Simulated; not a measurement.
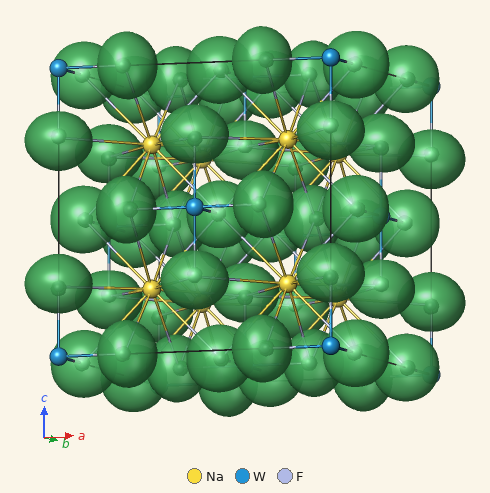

The picture shows: Na₂WF₆. Isosurface of the electron localisation function at 0.6 (green), seen at an oblique angle. Core shells and regions of very low density are left out. Sticks mark near contacts.

Space group Fm-3m; a structure generated by program, which may or may not match a known phase; spin-polarised.

The calculation used an electronic-structure code, DFT PBE, scalar-relativistic, plane waves, PAW.

Core electrons are frozen (PAW), and the valence fields are smoothed inside the atomic spheres.

Input file:

```
crystal:
  lattice:
    - [0.0, 4.0894994082, 4.0894994082]
    - [4.0894994082, 0.0, 4.0894994082]
    - [4.0894994082, 4.0894994082, 0.0]
  atoms:
    - { symbol: Na, position: [0.25, 0.25, 0.25] }
    - { symbol: Na, position: [0.75, 0.75, 0.75] }
    - { symbol: W, position: [0.0, 0.0, 0.0], spin: 0.99 }
    - { symbol: F, position: [0.7584632083, 0.2415367917, 0.2415367917] }
    - { symbol: F, position: [0.2415367917, 0.7584632083, 0.7584632083] }
    - { symbol: F, position: [0.2415367917, 0.7584632083, 0.2415367917] }
    - { symbol: F, position: [0.7584632083, 0.2415367917, 0.7584632083] }
    - { symbol: F, position: [0.2415367917, 0.2415367917, 0.7584632083] }
    - { symbol: F, position: [0.7584632083, 0.7584632083, 0.2415367917] }
basis:
  ecutwfc: 420
kpoints:
  mp_grid: { grid: [8, 8, 8] }
  band_path:
    path:
      - [[0.0, 0.0, 0.0], [0.5, 0.0, 0.5], [0.625, 0.25, 0.625]]
      - [[0.375, 0.375, 0.75], [0.0, 0.0, 0.0], [0.5, 0.5, 0.5], [0.5, 0.25, 0.75], [0.5, 0.0, 0.5]]
    npoints: 14
hamiltonian:
  xc: pbe
scf:
  occupations: { method: gaussian, width: 0.1 }
  n_extra_bands: 22
output:
  forces: true
  stress: true
  eigenvalues: true
  populations: true
  dos: { projected: true, de: 0.02, nscf_kmesh: { grid: [10, 10, 10] } }
  bader: true
  write_density: true
  write_potential: true
  elf: true
  volumetric_format: npy
magnetization:
  spin_polarized: true
checkpoint:
  read: start.run
  write: ck
  compress: false
  write_wavefunctions: false
  write_every: 100000
```

Launched as:

```sh
dft run input.yaml --threads 1 --pin off --max-ram 2048MiB --backend cpu --events-out ev --progress --plain --runs-dir out
```

Below, planes, directions and counts refer to the conventional cell (a = 8.18 Å, b = 8.18 Å, c = 8.18 Å, α = 90.00°, β = 90.00°, γ = 90.00°).

> What do the ELF domains correspond to?

The ELF exceeds this value in 24 regions wrapped around F (the valence shell of each), counted in one cell of 36 atoms. Any copies at cell faces, edges or corners count once.

Values along some short contacts:
W–F (1.98 Å): the ELF peaks at about 0.80 in the valence shell of F, 0.6 Å from its nucleus, and drops to about 0.15 between the two atoms (no shared electron pair shows on this line). Na–F (2.89 Å): the ELF is about 0 at the midpoint; no localised pair shows between them.

> Which way does charge flow, and how much by Bader's partition?

Electrons move from Na and W towards F. Bader charges: Na +0.93, W +2.49 and F −0.73 e.

The run behind this (9 atoms in its input, 2 SCF iterations) took 2.3 min of wall time on one thread of Arm Neoverse V1, with a peak memory of 0.82 GiB. The host was shared, and the program was a development build.
